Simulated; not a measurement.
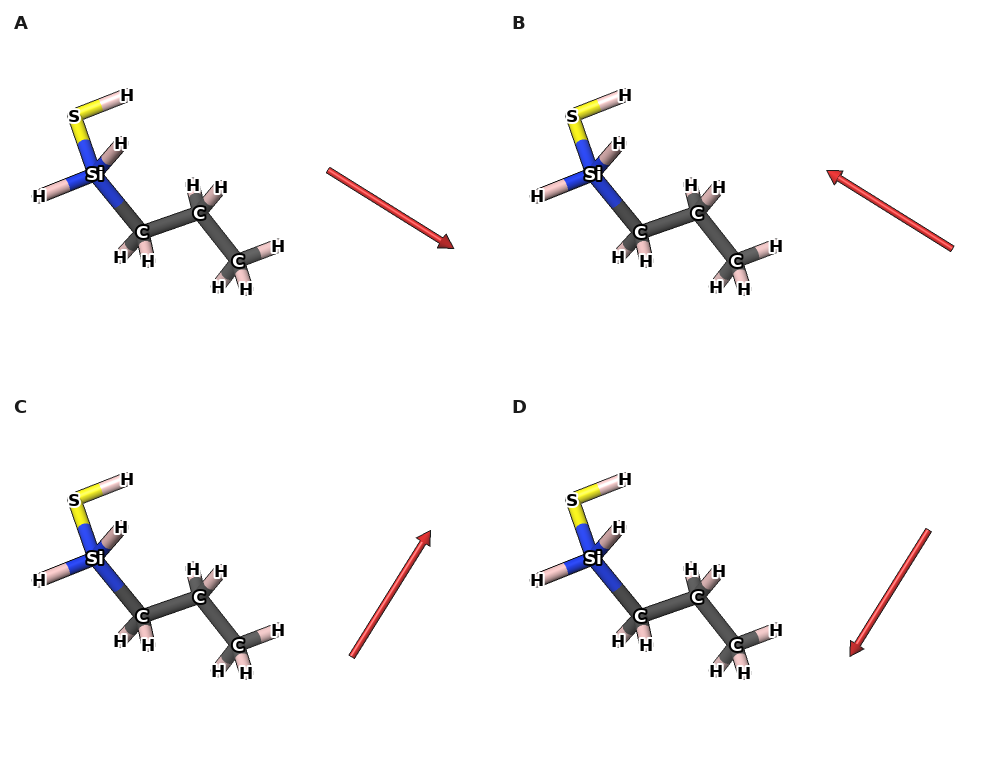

The same molecule four times, each with an arrow. The computed structure is the end point of a PBE0-D4/def2-TZVP optimisation. No frequency run is at hand to confirm it as a minimum. Level of theory: RKS r2SCAN-D4/def2-TZVPP.

Which arrow points along the dipole moment, from the negative to the positive end?

A. The dipole moment is 1.81 D.

Run time: the r2SCAN-D4/def2-TZVPP single point behind this took 2.6 s of wall time on one NVIDIA H100 GPU, with 2 threads of AMD EPYC 7R13. Shared host and GPU; development build.
